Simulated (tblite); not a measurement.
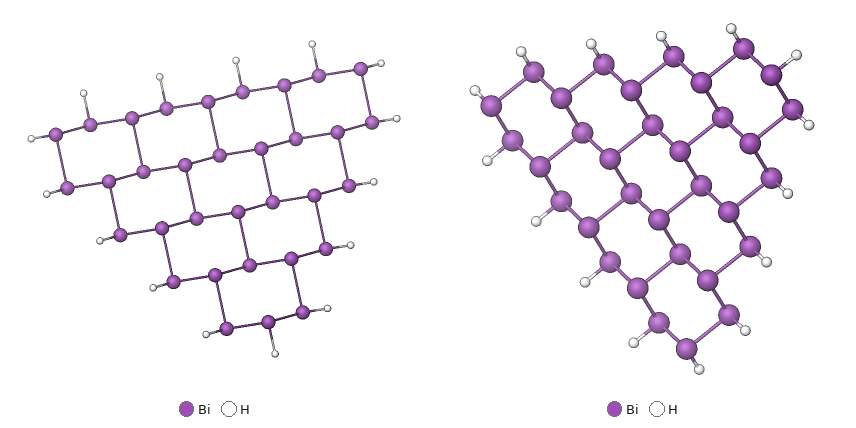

Two views of one molecule.

Geometry: a distorted geometry made from a computed force field structure, not a minimum.

> Which formula does it have?

Bi33H15, 48 atoms: 33 bismuth and 15 hydrogen.

> What is its SMILES?

[BiH]1[BiH][Bi]2[BiH][Bi]3[BiH][Bi]4[BiH][BiH][BiH][Bi]5[BiH][Bi]6[BiH][Bi]7[BiH][BiH][BiH][Bi]8[BiH][Bi]9[BiH][Bi]([BiH]1)[Bi]2[Bi]1[Bi]3[Bi]([Bi]45)[Bi]6[Bi]([Bi]87)[Bi]91

> How many bonds of each kind are drawn?

42 Bi–Bi, 15 Bi–H.

The GFN2-xTB geometry optimisation behind this (48 atoms in its input) took 2.2 s (wall time) on 4 threads of Arm Neoverse N1, with a peak memory of 0.16 GiB. The host was shared, so the time is rough.
